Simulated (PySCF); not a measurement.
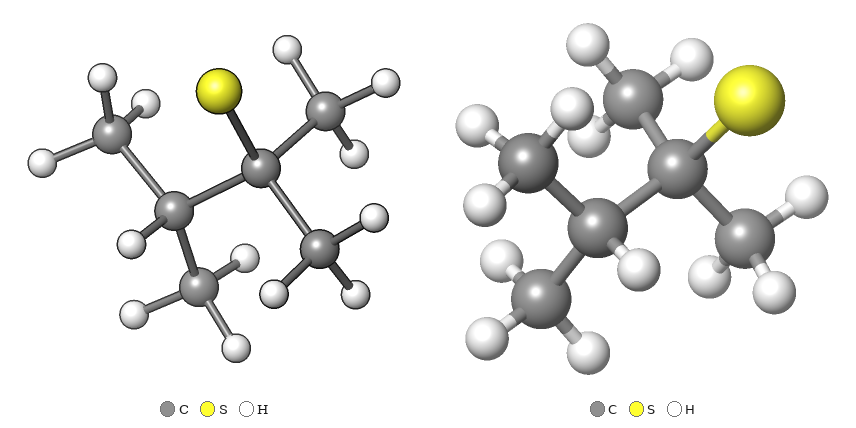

Simulated data, not a measurement (program: PySCF).

Both panels show the same species.

State: charge −1, singlet.

**Give the formula.**

C6H13S(-), 20 atoms: 6 carbon, 13 hydrogen and 1 sulfur.

**Count the bonded pairs by element.**

13 C–H, 5 C–C, 1 C–S.

**Give a SMILES string for it.**

CC(C)C(C)(C)[S-]

**Does it have rings?**

It has no ring.

Time and hardware: the PBE0-D3(BJ)/def2-SVP geometry optimisation behind this (20 atoms in its input) needed 62 s of wall time on one thread (processor not recorded).
